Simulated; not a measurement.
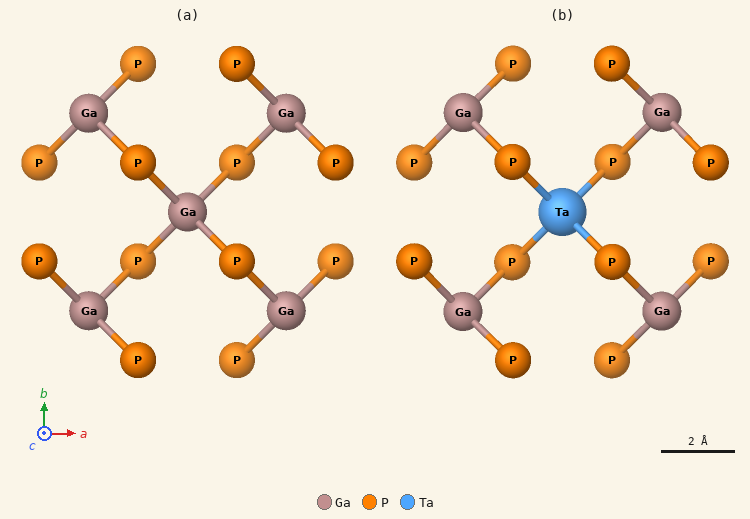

Left: perfect GaP. Right: the same region with one point defect, after relaxing the atoms in a supercell of 64 sites. A ball-and-stick model of the atoms within 5.4 Å of one point, in a slice 3.4 Å thick across the line of sight, seen along the c axis.

All numbers below come from DFT, PBEsol, PAW, plane waves. Settings: plane-wave cutoff 420 eV; k-point mesh 1 × 1 × 1; mesh shifted by (0.25, 0.25, 0.25); no spin polarisation. Fermi-Dirac smearing of 0.01 eV. The axes drawn are those of the host's conventional cell.

### What kind of defect was made?

A gallium atom is replaced by tantalum.

The charge state of the cell is 0.

### How does the lattice respond?

In the host the Ga atom has 4 P at 2.35 Å; the Ta atom ends with 4 P at 2.39 to 2.40 Å. Of the host's atoms, a phosphorus atom moves furthest from its site, by 0.04 Å.

Cost: the PBEsol relaxation behind this (64 atoms in its input) needed 5.6 s (wall time) on one NVIDIA GB200 GPU, with 8 threads of Arm Neoverse V2. The machine was shared with other jobs. The program was a development build.
